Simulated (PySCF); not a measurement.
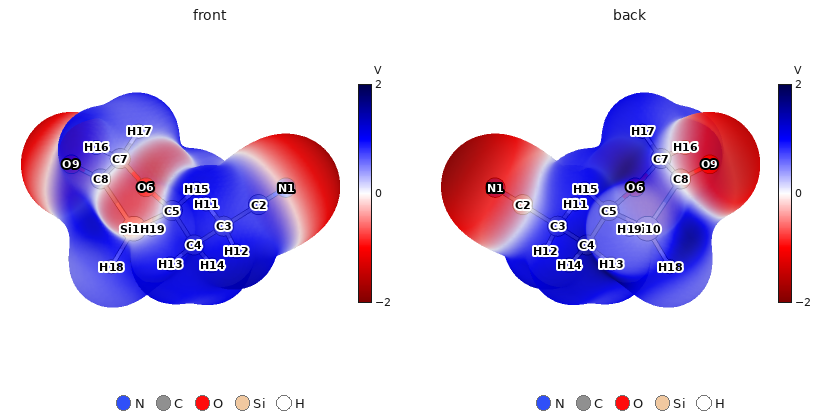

*C$_{6}$H$_{9}$NO$_{2}$Si. The molecular electrostatic potential painted on the density surface at 0.002 e/bohr³, seen from the front and from behind; red is negative and blue positive.*

Geometry: GFN2-xTB.

Theory: PBE0/pcSseg-1, SCF density, gas phase, non-relativistic (PySCF).

The calculation's input:

```
{"job": {"kind": "nmr", "xc": "PBE0", "basis": "pcSseg-1"}, "charge": 0, "multiplicity": 1}
N      3.304509     0.709885    -1.674415
C      2.891080     0.297111    -0.691534
C      2.350906    -0.237466     0.530801
C      1.074568    -1.047551     0.260007
C     -0.054638    -0.156056    -0.239079
O     -0.382251     0.761980     0.815068
C     -1.528288     1.505837     0.515533
C     -2.617539     0.607593    -0.050306
O     -3.773522     0.927561    -0.145249
Si    -1.732780    -1.011441    -0.613281
H      2.110233     0.592653     1.199784
H      3.112056    -0.865103     1.001707
H      0.760510    -1.524545     1.189332
H      1.271674    -1.822781    -0.482528
H      0.306502     0.423516    -1.106239
H     -1.848665     2.003589     1.432653
H     -1.316095     2.273856    -0.248057
H     -1.994688    -2.104394     0.318103
H     -1.943375    -1.324993    -2.019763
```

Launched as:

```sh
OMP_NUM_THREADS=1 python probes_run.py task.json out
```

> Where is the surface potential most negative and most positive?

The most negative region (about −1.8 V, or −42 kcal/mol for a unit charge) lies over N1, the most positive (about +1.7 V, or +39 kcal/mol for a unit charge) over Si10. N1 is a likely acceptor of a hydrogen bond.

The PBE0/pcSseg-1 NMR shielding run behind this (19 atoms in its input) took 1.7 min on one thread of Arm Neoverse N1, with a peak memory of 1 GiB. The host was shared with other jobs.
